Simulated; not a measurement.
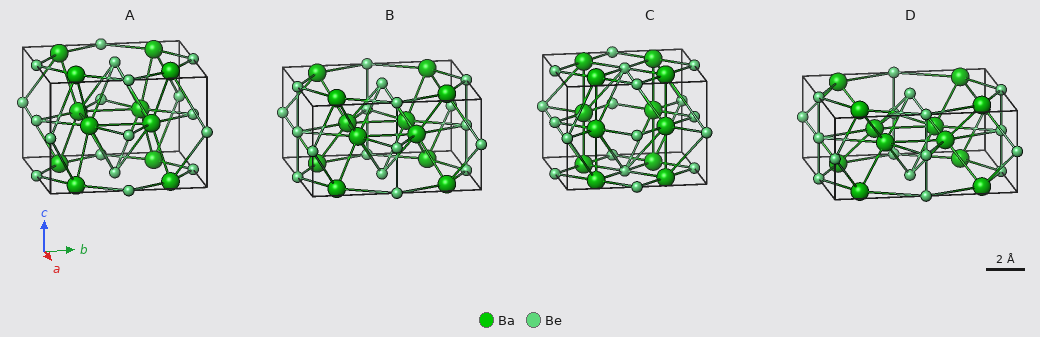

4 geometries from one relaxation of solid Ba4Be3 (a generated structure, set up in I4/mmm) (coarse preliminary run), in shuffled order. A ball-and-stick model of the conventional cell (2 times the calculation's cell), seen slightly off an axis. Lengths and directions refer to the drawn axes.

These are results of an electronic-structure code, DFT PBE, scalar-relativistic, plane waves, PAW, not measurements. Set-up: plane-wave cutoff 420 eV; k-point mesh 4 × 4 × 4; occupations gaussian; smearing width 0.1 eV; no spin polarisation; cell and atoms relaxed; force threshold 0.04 eV/Å; at most 70 steps.

Order the frames from highest to lowest energy.

Answer. C, A, B, D. They are steps 0, 5, 9, 16, at +803 meV per atom, +149 meV per atom, +46.1 meV per atom relative to the last. The largest moves relative to the cell, 1.21 Å, are those of Ba atoms. Be stays in place. Cell: a = b 7.627 → 9.984 Å (+30.9 %), c 5.698 → 4.517 Å (−20.7 %). Volume +35.8 %. Among the contacts that change: Ba–Be 2.692 → 4.730 Å, Ba–Be 2.697 → 3.728 Å, Ba–Be 3.926 → 3.245 Å, Be–Be 2.849 → 2.259 Å. New bonds form, among them: Be–Be (2.85 → 2.26 Å). Bonds break, among them: Ba–Be (2.69 → 4.73 Å). Among the angles between lasting bonds that change: Ba–Ba–Ba 179.6° → 86.5°, Ba–Be–Ba 89.8° → 127.5°, Be–Ba–Be 179.8° → 142.5°. The space group stays I4/mmm (No. 139). Over 14 accepted moves (16 points after the start) the energy falls by 803 meV per atom. Largest force component: 1.1 eV/Å at the start, 0.016 eV/Å at the end. Pressure: 16.96 GPa at the start and 0.09 GPa at the end. At 2 points the geometry stayed and the basis and grid were re-selected for the new cell (energy shift of 14.2 meV per atom at most each time).

Run time: the PBE cell relaxation behind this (7 atoms in its input) took 48 s of wall time on one thread of AMD EPYC 9R14 (Zen 4), with a peak memory of 0.54 GiB. Launch command: `dft run input.yaml --threads 1 --pin off --max-ram 2560MiB --backend cpu --events-out ev --progress --plain --runs-dir out`. The host was shared with other jobs. The program was a development build.
